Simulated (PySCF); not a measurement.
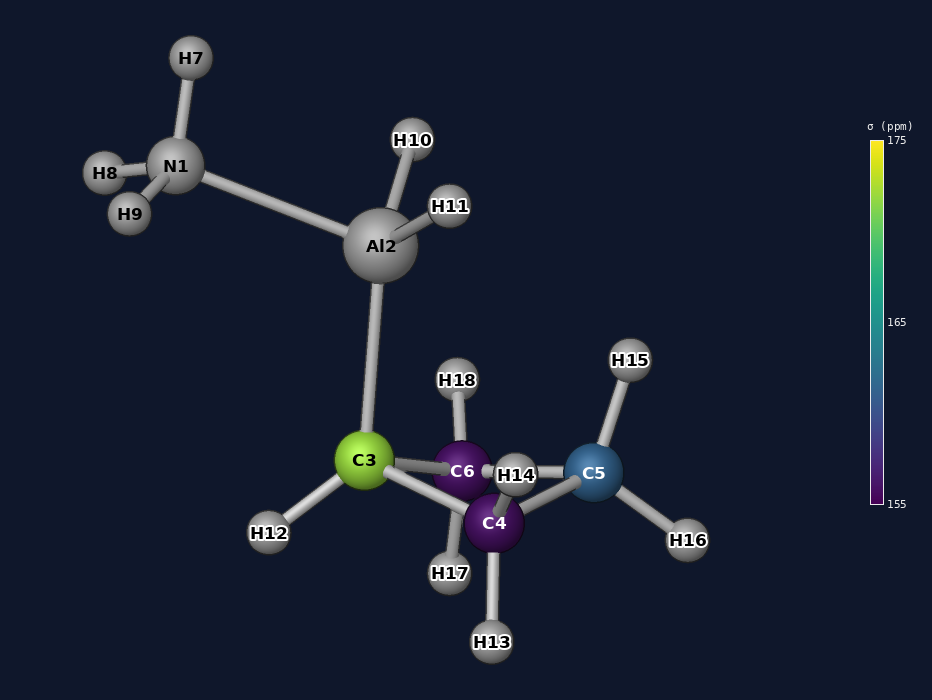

Atoms are coloured by their isotropic NMR shieldings (C only, the others grey). The computed structure is the end point of a GFN2-xTB optimisation. No frequency run is at hand to confirm it as a minimum. Level of theory: GIAO PBE0/pcSseg-1 NMR shielding, non-relativistic, gas phase (PySCF 2.14.0).

List the isotropic NMR shieldings of the C atoms.

```
atom  σ (ppm)
  C3    171.9
  C4    155.9
  C5    161.3
  C6    155.9
```

The geometry is semi-empirical. Around Al such bond lengths and angles can be off by a tenth of an ångström or more and by several degrees, and values that hang on the shape move with them.

Time and hardware: the PBE0/pcSseg-1 NMR shielding run behind this (18 atoms in its input) needed 36 s (wall time) on one thread (processor not recorded).
